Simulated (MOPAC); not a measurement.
## C$_{3}$H$_{4}$AlN: energy and gradient calculation

The run: energy and gradient calculation of C$_{3}$H$_{4}$AlN. Method and program: PM7, closed shell, dispersion built in (MOPAC 23.2.5).

The geometry comes from this level: GFN2-xTB.

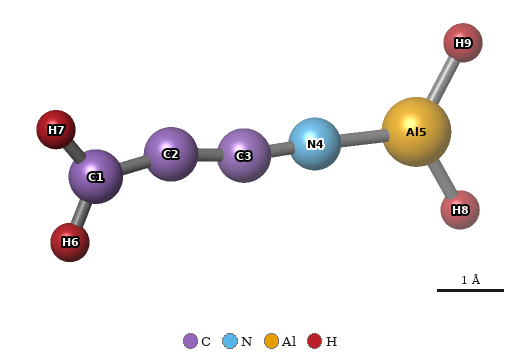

The structure as given in the input (ball-and-stick view, seen at a tilt; atoms are numbered from 1 in the order of the input). Sticks mark near contacts.

## The input (job.mop)
```
PM7 1SCF DISP GRADIENTS BONDS AUX(PRECISION=9) THREADS=1
C3H4AlN, PM7

C 1.018600 1 2.030200 1 -1.544850 1
C 0.597460 1 1.155950 1 -0.660130 1
C 0.063180 1 0.147180 1 -0.101790 1
N -0.388060 1 -0.738980 1 0.607960 1
Al -1.040720 1 -2.077680 1 1.565520 1
H 0.846640 1 1.913670 1 -2.609300 1
H 1.562520 1 2.914460 1 -1.244390 1
H -1.774740 1 -3.251380 1 0.889550 1
H -0.884900 1 -2.093430 1 3.097430 1
```

Run on 1 thread of Arm Neoverse N1, 16 GiB of memory available, shared host.

Command:
```bash
mopac job.mop
```

## Output
```
MOPAC v23.2.5
PM7 CALCULATION RESULTS

 *  PM7        - The PM7 Hamiltonian to be used
 *  1SCF       - DO 1 SCF AND THEN STOP
 *  THREADS=1  - MULTI-THREADING NOT USED
 *  AUX        - OUTPUT AUXILIARY INFORMATION
 *  GRADIENTS  - ALL GRADIENTS TO BE PRINTED
 *  DISP       - PRINT DISPERSION AND HYDROGEN BOND ENERGIES
 *  BONDS      - FINAL BOND-ORDER MATRIX TO BE PRINTED
PM7 1SCF DISP GRADIENTS BONDS AUX(PRECISION=9) THREADS=1
 C3H4AlN, PM7

   ATOM   CHEMICAL          X               Y               Z
  NUMBER   SYMBOL      (ANGSTROMS)     (ANGSTROMS)     (ANGSTROMS)

     1       C          1.01860000  *   2.03020000  *  -1.54485000  *
     2       C          0.59746000  *   1.15595000  *  -0.66013000  *
     3       C          0.06318000  *   0.14718000  *  -0.10179000  *
     4       N         -0.38806000  *  -0.73898000  *   0.60796000  *
     5      Al         -1.04072000  *  -2.07768000  *   1.56552000  *
     6       H          0.84664000  *   1.91367000  *  -2.60930000  *
     7       H          1.56252000  *   2.91446000  *  -1.24439000  *
     8       H         -1.77474000  *  -3.25138000  *   0.88955000  *
     9       H         -0.88490000  *  -2.09343000  *   3.09743000  *

          CARTESIAN COORDINATES

    NO.       ATOM           X           Y           Z

     1         C          1.0186      2.0302     -1.5449
     2         C          0.5975      1.1560     -0.6601
     3         C          0.0632      0.1472     -0.1018
     4         N         -0.3881     -0.7390      0.6080
     5        Al         -1.0407     -2.0777      1.5655
     6         H          0.8466      1.9137     -2.6093
     7         H          1.5625      2.9145     -1.2444
     8         H         -1.7747     -3.2514      0.8895
     9         H         -0.8849     -2.0934      3.0974

           Empirical Formula: C3 H4 N Al  =     9 atoms

      MOLECULAR POINT GROUP   :   Cs

      RHF CALCULATION, NO. OF DOUBLY OCCUPIED LEVELS = 12

 -------------------------------------------------------------------------------
 PM7 1SCF DISP GRADIENTS BONDS AUX(PRECISION=9) THREADS=1
 C3H4AlN, PM7

     1SCF WAS SPECIFIED, SO BFGS WAS NOT USED
     SCF FIELD WAS ACHIEVED

                              PM7 CALCULATION

          FINAL HEAT OF FORMATION =         94.93852 KCAL/MOL =     397.22276 KJ/MOL

          TOTAL ENERGY            =     -15473.23233 KCAL/MOL = ELECTRONIC ENERGY + CORE-CORE REPULSION
          ENERGY OF ATOMS         =      15560.58432 KCAL/MOL
                              SUM =         87.35199 KCAL/MOL
          DISPERSION ENERGY       =         -0.31993 KCAL/MOL
                              SUM =         87.03205 KCAL/MOL = FINAL HEAT OF FORMATION

     *    WARNING - An energy term is incorrect or missing!

     *    FINAL HEAT OF FORMATION     =     94.93852 KCAL/MOL
     *    SUM OF CONTRIBUTIONS TO HoF =     87.03205 KCAL/MOL
     *                     DIFFERENCE =      7.90647 KCAL/MOL

          TOTAL ENERGY            =       -670.98286 EV
          ELECTRONIC ENERGY       =      -2031.74826 EV
          CORE-CORE REPULSION     =       1360.76540 EV
          COSMO AREA              =        139.16 SQUARE ANGSTROMS
          COSMO VOLUME            =        122.38 CUBIC ANGSTROMS

          GRADIENT NORM           =        259.79046          =       86.59682 PER ATOM
          IONIZATION POTENTIAL    =          9.233653 EV
          HOMO LUMO ENERGIES (EV) =         -9.234 -1.632
          NO. OF FILLED LEVELS    =         12
          MOLECULAR WEIGHT        =         81.0528         POINT GROUP:  Cs

          MOLECULAR DIMENSIONS (Angstroms)

            Atom       Atom       Distance
            H     8    H     7     7.32861
            H     9    H     6     4.21093
            H     7    N     4     0.02820

          SCF CALCULATIONS        =          1

          WALL-CLOCK TIME         =      0.023 SECONDS
          COMPUTATION TIME        =      0.021 SECONDS

          LARGEST ATOMIC GRADIENTS

          Atom     Label                     Cartesian Gradients           Cartesian Coordinates       |Gradient|
                                           X          Y          Z        X          Y          Z

             3       C                  68.465    131.665    -90.230    0.06318    0.14718   -0.10179    173.680
             5      Al                 -44.122    -90.747     63.337   -1.04072   -2.07768    1.56552    119.136
             2       C                 -42.438    -79.048     38.649    0.59746    1.15595   -0.66013     97.690
             1       C                 -27.830    -55.829     48.335    1.01860    2.03020   -1.54485     78.916
             4       N                  29.243     59.275    -34.634   -0.38806   -0.73898    0.60796     74.620
             9       H                   6.499     16.182    -24.396   -0.88490   -2.09343    3.09743     29.988
             8       H                  13.627     25.192     -5.189   -1.77474   -3.25138    0.88955     29.108
             7       H                  -2.871     -5.308      2.154    1.56252    2.91446   -1.24439      6.407
             6       H                  -0.574     -1.382      1.975    0.84664    1.91367   -2.60930      2.478

       FINAL  POINT  AND  DERIVATIVES

   PARAMETER     ATOM    TYPE            VALUE        GRADIENT
      1          1  C    CARTESIAN X     1.018600    -27.830179  KCAL/ANGSTROM
      2          1  C    CARTESIAN Y     2.030200    -55.829441  KCAL/ANGSTROM
      3          1  C    CARTESIAN Z    -1.544850     48.334946  KCAL/ANGSTROM
      4          2  C    CARTESIAN X     0.597460    -42.437636  KCAL/ANGSTROM
      5          2  C    CARTESIAN Y     1.155950    -79.048219  KCAL/ANGSTROM
      6          2  C    CARTESIAN Z    -0.660130     38.648746  KCAL/ANGSTROM
      7          3  C    CARTESIAN X     0.063180     68.464767  KCAL/ANGSTROM
      8          3  C    CARTESIAN Y     0.147180    131.665463  KCAL/ANGSTROM
      9          3  C    CARTESIAN Z    -0.101790    -90.230496  KCAL/ANGSTROM
     10          4  N    CARTESIAN X    -0.388060     29.243149  KCAL/ANGSTROM
     11          4  N    CARTESIAN Y    -0.738980     59.274928  KCAL/ANGSTROM
     12          4  N    CARTESIAN Z     0.607960    -34.633709  KCAL/ANGSTROM
     13          5 Al    CARTESIAN X    -1.040720    -44.121518  KCAL/ANGSTROM
     14          5 Al    CARTESIAN Y    -2.077680    -90.747207  KCAL/ANGSTROM
     15          5 Al    CARTESIAN Z     1.565520     63.337450  KCAL/ANGSTROM
     16          6  H    CARTESIAN X     0.846640     -0.573838  KCAL/ANGSTROM
     17          6  H    CARTESIAN Y     1.913670     -1.382321  KCAL/ANGSTROM
     18          6  H    CARTESIAN Z    -2.609300      1.974627  KCAL/ANGSTROM
     19          7  H    CARTESIAN X     1.562520     -2.870558  KCAL/ANGSTROM
     20          7  H    CARTESIAN Y     2.914460     -5.307825  KCAL/ANGSTROM
     21          7  H    CARTESIAN Z    -1.244390      2.153649  KCAL/ANGSTROM
     22          8  H    CARTESIAN X    -1.774740     13.626611  KCAL/ANGSTROM
     23          8  H    CARTESIAN Y    -3.251380     25.192155  KCAL/ANGSTROM
     24          8  H    CARTESIAN Z     0.889550     -5.188778  KCAL/ANGSTROM
     25          9  H    CARTESIAN X    -0.884900      6.499202  KCAL/ANGSTROM
     26          9  H    CARTESIAN Y    -2.093430     16.182467  KCAL/ANGSTROM
     27          9  H    CARTESIAN Z     3.097430    -24.396436  KCAL/ANGSTROM

   ATOM   CHEMICAL          X               Y               Z
  NUMBER   SYMBOL      (ANGSTROMS)     (ANGSTROMS)     (ANGSTROMS)

     1       C          1.01860000  *   2.03020000  *  -1.54485000  *
     2       C          0.59746000  *   1.15595000  *  -0.66013000  *
     3       C          0.06318000  *   0.14718000  *  -0.10179000  *
     4       N         -0.38806000  *  -0.73898000  *   0.60796000  *
     5      Al         -1.04072000  *  -2.07768000  *   1.56552000  *
     6       H          0.84664000  *   1.91367000  *  -2.60930000  *
     7       H          1.56252000  *   2.91446000  *  -1.24439000  *
     8       H         -1.77474000  *  -3.25138000  *   0.88955000  *
     9       H         -0.88490000  *  -2.09343000  *   3.09743000  *

                             CARTESIAN COORDINATES

   1    C        1.018600000     2.030200000    -1.544850000
   2    C        0.597460000     1.155950000    -0.660130000
   3    C        0.063180000     0.147180000    -0.101790000
   4    N       -0.388060000    -0.738980000     0.607960000
   5   Al       -1.040720000    -2.077680000     1.565520000
   6    H        0.846640000     1.913670000    -2.609300000
   7    H        1.562520000     2.914460000    -1.244390000
   8    H       -1.774740000    -3.251380000     0.889550000
   9    H       -0.884900000    -2.093430000     3.097430000

           Empirical Formula: C3 H4 N Al  =     9 atoms

      MOLECULAR POINT GROUP   :   Cs

                  EIGENVALUES
 -36.99658 -27.57783 -24.38424 -18.59149 -16.25049 -16.00555 -14.94274 -14.46350
 -13.31091 -11.91593 -11.15960  -9.23365  -1.63226   0.11218   0.81089   2.07547
   2.08406   3.11098   4.17866   4.97612   5.19112   5.35160   5.55330   5.71231
  16.56860  17.38463  17.63598  20.71252  20.96456

              NET ATOMIC CHARGES AND DIPOLE CONTRIBUTIONS

  ATOM NO.   TYPE          CHARGE      No. of ELECS.   s-Pop       p-Pop       d-Pop
    1          C          -0.012249        4.0122     1.10650     2.90575
    2          C          -0.452829        4.4528     1.04676     3.40607
    3          C           0.507540        3.4925     1.07142     2.42104
    4          N          -0.547493        5.5475     1.56376     3.98373
    5         Al           0.577892        2.4221     0.30855     1.34479     0.76876
    6          H           0.140306        0.8597     0.85969
    7          H           0.149030        0.8510     0.85097
    8          H          -0.181486        1.1815     1.18149
    9          H          -0.180711        1.1807     1.18071
 DIPOLE           X         Y         Z       TOTAL
 POINT-CHG.     0.931     1.929    -2.088     2.991
 HYBRID         0.291     0.663    -0.744     1.038
 SUM            1.221     2.591    -2.832     4.028

          ATOMIC ORBITAL ELECTRON POPULATIONS

     Atom    s        px        py        pz      x^2-y^2     xz        z^2       yz        xy
    1  C   1.10650   0.85521   0.99205   1.05849
    2  C   1.04676   1.09493   1.04276   1.26838
    3  C   1.07142   0.71606   0.81013   0.89485
    4  N   1.56376   1.29943   1.28018   1.40411
    5 Al   0.30855   0.22811   0.45776   0.65892   0.09130   0.06892   0.28048   0.14920   0.17887
    6  H   0.85969
    7  H   0.85097
    8  H   1.18149
    9  H   1.18071

          BONDING CONTRIBUTION OF EACH M.O.

  1.4175  1.9251  1.8689  1.8888  1.9353  1.8779  2.0598  1.7067  1.8678  1.9280
  2.0169  1.4225 -1.1901 -0.8739 -2.0993 -1.0116 -1.3712 -1.2961 -1.7112 -1.9124
 -1.8374 -1.7871 -1.9700 -1.9075 -0.0000 -0.3155 -0.7564 -1.1219 -0.7536

            (VALENCIES)   BOND ORDERS

     1  C     (3.906)     2  C 1.845     7  H 0.961     6  H 0.960     4  N 0.076     3  C 0.047     5 Al 0.018

     2  C     (3.834)     1  C 1.845     3  C 1.801     4  N 0.143     5 Al 0.041

     3  C     (3.832)     4  N 1.840     2  C 1.801     5 Al 0.116     1  C 0.047     6  H 0.014     7  H 0.013

     4  N     (3.226)     3  C 1.840     5 Al 1.139     2  C 0.143     1  C 0.076     9  H 0.011     8  H 0.010

     5 Al     (3.225)     4  N 1.139     8  H 0.955     9  H 0.954     3  C 0.116     2  C 0.041     1  C 0.018

     6  H     (0.980)     1  C 0.960     3  C 0.014

     7  H     (0.978)     1  C 0.961     3  C 0.013

     8  H     (0.967)     5 Al 0.955     4  N 0.010

     9  H     (0.967)     5 Al 0.954     4  N 0.011

 *                    *
 * JOB ENDED NORMALLY *
 *                    *

 TOTAL JOB TIME:             0.04 SECONDS

 == MOPAC DONE ==
```

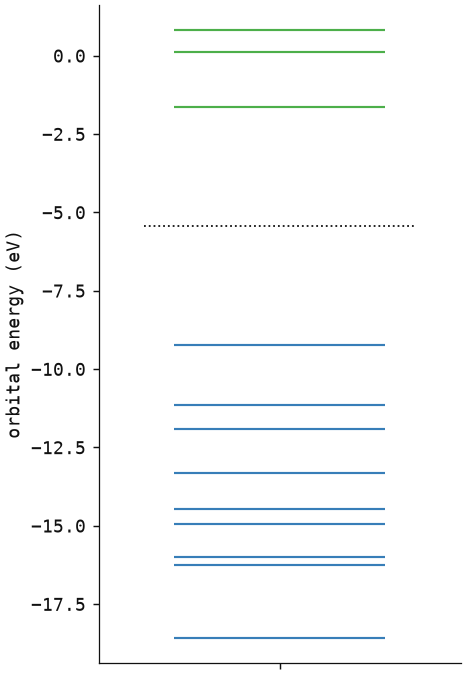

Orbital energies near the frontier; the dotted line parts filled from empty levels, and levels within 0.02 eV of each other stand side by side. Highest filled −9.23 eV, lowest empty −1.63 eV, 7.60 eV apart.

## Key numbers

| quantity | value |
| --- | --- |
| outcome | converged |
| total energy | −24.658165 hartree |
| dispersion energy | −0.000510 hartree |
| heat of formation | 94.94 kcal/mol |
| basis functions | 29 |
| largest force | 7.531 eV/Å |
| HOMO | −9.23 eV |
| LUMO | −1.63 eV |
| dipole moment | 4.03 D |
| peak memory | 0.072 GiB |

MOPAC's energies along a path are heats of formation.
